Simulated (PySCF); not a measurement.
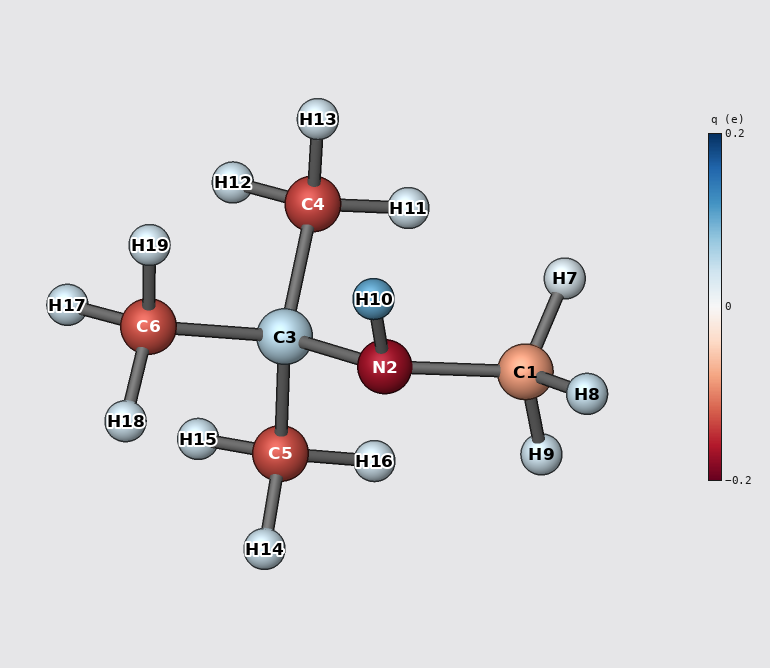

Atoms are coloured by their Hirshfeld charges. The geometry was computed by an optimisation with PBE0-D3(BJ)/def2-TZVP. No frequency run is at hand to confirm it as a minimum. Method: PBE0/pcSseg-2, gas phase (PySCF 2.14.0).

Q: Which atom carries the highest charge (most positive or least negative)?

A: H10 (0.10 e).

Q: And the lowest?

A: N2 (−0.17 e).

Give the Hirshfeld charges atom by atom.

```
atom  value (e)
  C1      −0.08
  N2      −0.17
  C3       0.06
  C4      −0.13
  C5      −0.13
  C6      −0.13
  H7       0.03
  H8       0.05
  H9       0.04
 H10       0.10
 H11       0.04
 H12       0.04
 H13       0.04
 H14       0.04
 H15       0.04
 H16       0.04
 H17       0.04
 H18       0.04
 H19       0.04
```

Run time: the PBE0/pcSseg-2 NMR shielding run behind this (19 atoms in its input) took 26 s (wall time) on 2 threads of AMD EPYC 9R45, with a peak memory of 2.8 GiB. The host was shared with other jobs.
